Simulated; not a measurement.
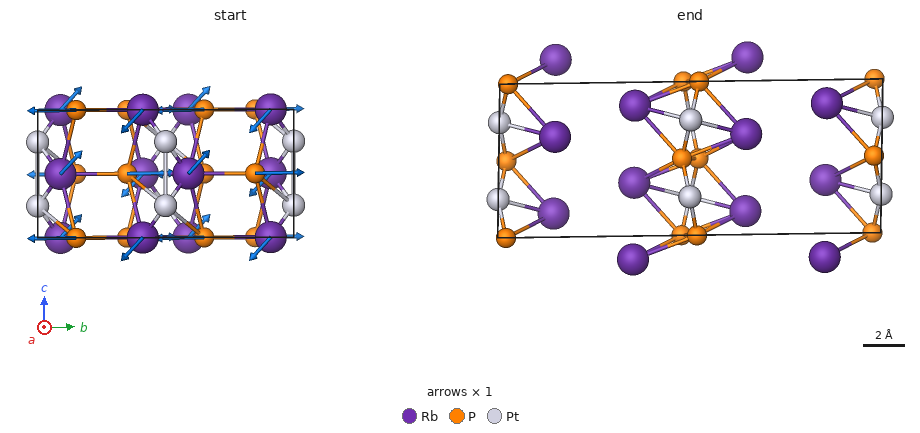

The structure of crystalline Rb$_{2}$P$_{2}$Pt (built on the Sr2I2O-15 type type) before (left) and after (right) a relaxation, at one scale. The blue arrows give the displacements (the part carried along by the change of the cell is left out), at their true length.

The picture is a ball-and-stick view of the larger cell on standard axes (2 times the calculation's cell), seen along the a axis.

Theory: DFT, PBEsol, plane waves, PAW. Set-up: plane-wave cutoff 420 eV; k-point mesh 4 × 4 × 4; occupations fermi dirac; smearing width 0.03 eV; no spin polarisation; cell and atoms relaxed; force threshold 0.01 eV/Å; at most 120 steps.

> What changed between the two?

The run was cut off at its time limit before the relaxation converged, so the last structure is only a point on the way. After 34 accepted moves (35 points after the start) the energy has fallen by 2704 meV per atom. The largest force component goes from 5.7 to 0.16 eV/Å. Pressure: 13.28 GPa at the start and −0.14 GPa at the end. At 1 point the geometry stayed and the basis and grid were re-selected for the new cell (energy shift of 16.7 meV per atom at most each time). The largest moves relative to the cell, 2.48 Å, are those of P atoms. Largest moves by element: P 2.48 Å, Rb 1.73 Å, Pt 0.03 Å. The drawn cell changes as follows: a 7.302 → 4.701 Å (−35.6 %), b 12.640 → 18.911 Å (+49.6 %), c 6.310 → 7.593 Å (+20.3 %), α 89.8° → 88.4°; the volume changes by +15.9 %. Among the contacts that change: P–P 6.386 → 2.792 Å, P–P 6.384 → 2.813 Å, Rb–Rb 3.364 → 6.721 Å, Rb–Rb 3.364 → 6.640 Å. New bonds form, among them: P–P (4.38 → 2.16 Å), P–Pt (3.56 → 2.37 Å), P–Pt (3.56 → 2.38 Å). Bonds break, among them: Pt–Rb (2.31 → 4.38 Å), Pt–Rb (2.31 → 4.42 Å), P–Rb (3.30 → 6.38 Å), P–Rb (3.30 → 6.41 Å). Among the angles between lasting bonds that change: Rb–P–Rb 55.0° → 135.5°, Rb–P–Rb 55.1° → 134.5°, P–Rb–P 156.0° → 81.6°. The space group stays P-1 (No. 2). The run took 5.7 min on 4 threads of Arm Neoverse V1 (shared host), peak memory 0.99 GiB.
